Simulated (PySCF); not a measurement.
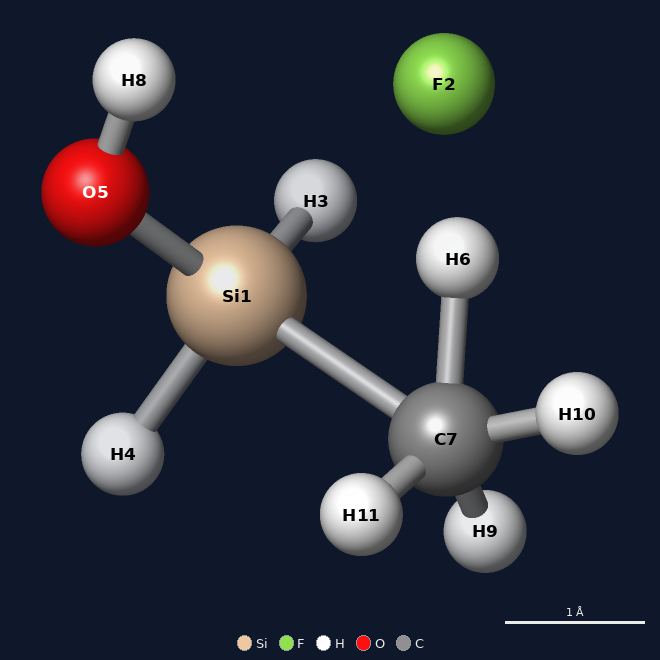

(Drawn from a calculation with PySCF.)

Numbered structure. Geometry: start.

Estimate the angles H3–Si1–O5, H3–Si1–C7, H4–Si1–O5, H4–Si1–C7, O5–Si1–C7, Si1–O5–H8, Si1–C7–H6, Si1–C7–H9, Si1–C7–H10, Si1–C7–H11.

```
     angle  degrees
 H3–Si1–O5    121.0
 H3–Si1–C7    109.7
 H4–Si1–O5     99.4
 H4–Si1–C7     98.4
 O5–Si1–C7    112.4
 Si1–O5–H8    118.6
 Si1–C7–H6     64.2
 Si1–C7–H9     97.1
Si1–C7–H10    140.6
Si1–C7–H11     99.6
```

Cost: the PBE0-D4/def2-SVP run behind this (11 atoms in its input) took 1.9 min of wall time on 4 threads of Arm Neoverse V1. The host was shared, so the time is rough.
